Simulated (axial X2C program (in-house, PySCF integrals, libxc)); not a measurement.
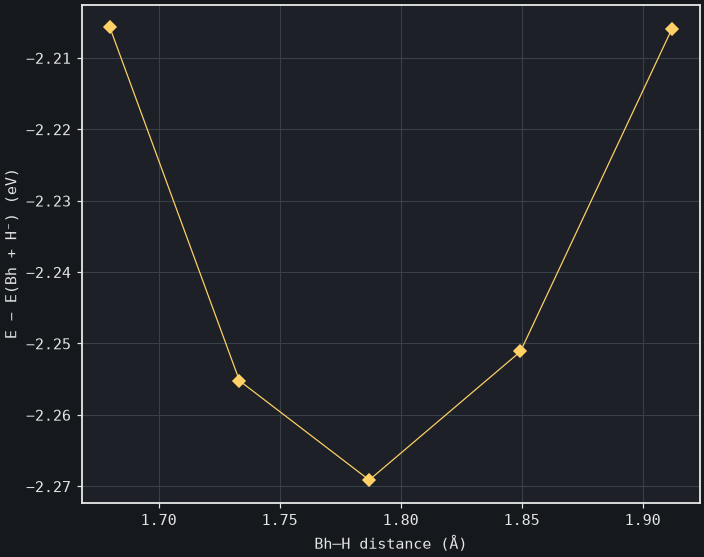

*Energy at 5 bond lengths, for one set of occupations held fixed; the line joins the points.*

A polynomial of degree 3 through 5 points gives rₑ = 1.785 Å, ωₑ = 1611 cm⁻¹ and Bₑ = 5.270 cm⁻¹. The minimum lies 2.27 eV below Bh + H⁻, each computed as one determinant at the same level.

Relativistic diatomic calculation, with input and output: BhH⁻

- system: BhH⁻, single determinant with Ω = 5/2.
- method: PBE0, two-component X2C with atomic mean-field Coulomb and Gaunt terms, Bh dyall-av3z, H dyall-av3z (cores contracted) (axial X2C program (in-house, PySCF integrals, libxc))

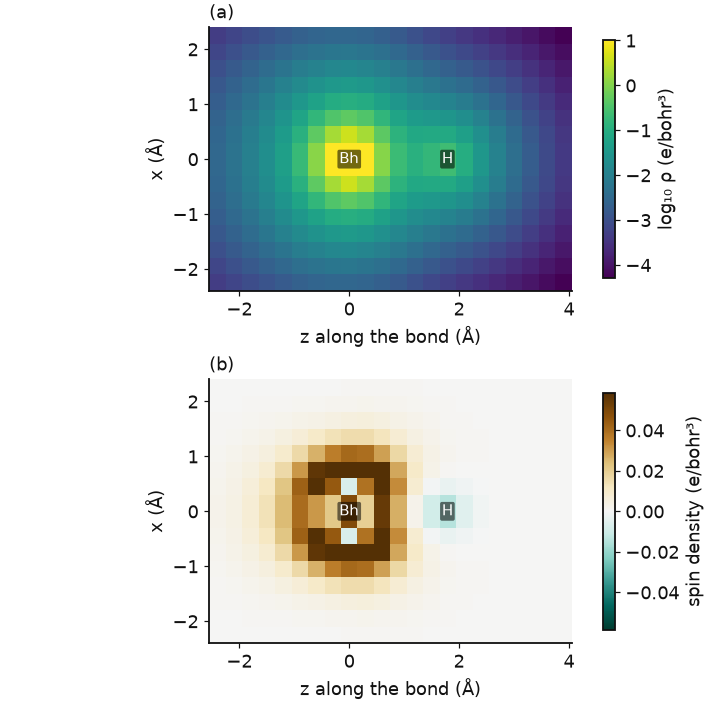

*(a) electron density on a logarithmic scale; (b) spin density, in a plane that holds the axis, at 1.79 Å, on points 0.3 Å apart (one half computed, the other mirrored); the structure near the nuclei is finer than these points.*

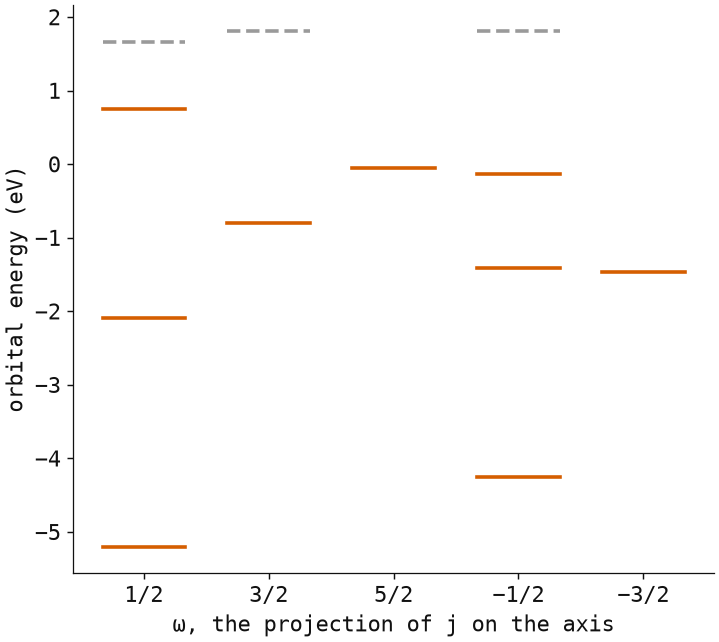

*Orbital energies near the frontier at 1.79 Å, filled (solid) and empty (dashed).*

The highest filled spinor (1/2; 57 % Bh p, 27 % Bh d) lies at 0.75 eV, the lowest empty one (1/2; 94 % Bh p, 3 % Bh s) at 1.66 eV. A filled level above zero is held only by the finite basis .

Input and output of the run follow.

## Input
```
{"zs": [107, 1], "q": -1, "bas": ["dyall-av3z", "dyall-av3z"], "levels": ["PBE0", "HF", "r2SCAN", "BP86"], "cc": false, "r0": 1.73, "npts": 10, "nst": 2, "ntry": 6}
```

The line is the task of a batch: nuclear charges, charge, bases, the levels to run, a first guess of the distance and further settings. This report covers PBE0 with spin-orbit coupling. The log is that of the reference distance 1.787 Å, started from orbitals converged before.

The run was one of a batch that the task file lists, launched with:
```bash
python <driver script> task.json out
```

## Log
```
two-component X2C + atomic mean field  PBE0
basis functions 238  fitting functions 1120  grid points 5067
iter        total energy     max residual
   1     -41711.923600736     6.23e-06
   2     -41711.923600742     4.47e-06
   3     -41711.923600743     3.13e-06
converged
one-electron -56256.77780767  Coulomb 15222.08011331  exact exchange -160.75136988  xc functional -495.40872768  nuclear repulsion 31.68548493  atomic mean-field constant -52.75129375
```

## The points of the curve

| R (Å) | E (hartree) | dipole (D; origin at the first atom, positive when the second is positive) | highest filled (eV) | lowest empty (eV) |
| --- | --- | --- | --- | --- |
| 1.680 | −41711.921270 | 1.23 | 0.81 | 1.62 |
| 1.733 | −41711.923090 | 0.98 | 0.78 | 1.64 |
| 1.787 | −41711.923601 | 0.71 | 0.75 | 1.66 |
| 1.849 | −41711.922939 | 0.37 | 0.70 | 1.69 |
| 1.912 | −41711.921278 | 0.01 | 0.64 | 1.71 |

## Key numbers

| quantity | value |
| --- | --- |
| outcome | converged; a filled level lies above zero |
| bond length rₑ | 1.785 Å |
| ωₑ | 1611 cm⁻¹ |
| energy at the minimum | −41711.92360 hartree |
| depth below the fragments | 2.27 eV |
| hardware | 1 thread of Arm Neoverse N1, 90 GiB of memory available, shared host |
| wall time | 16 s |

## Notes

The highest filled level (PBE0, up to 0.81 eV) lies above zero. That is common for anions, where the functional's self-interaction leaves the outer electrons unbound; only the finite basis holds them, so such levels depend on it. To bear in mind: 5 of the 10 points asked for were kept.
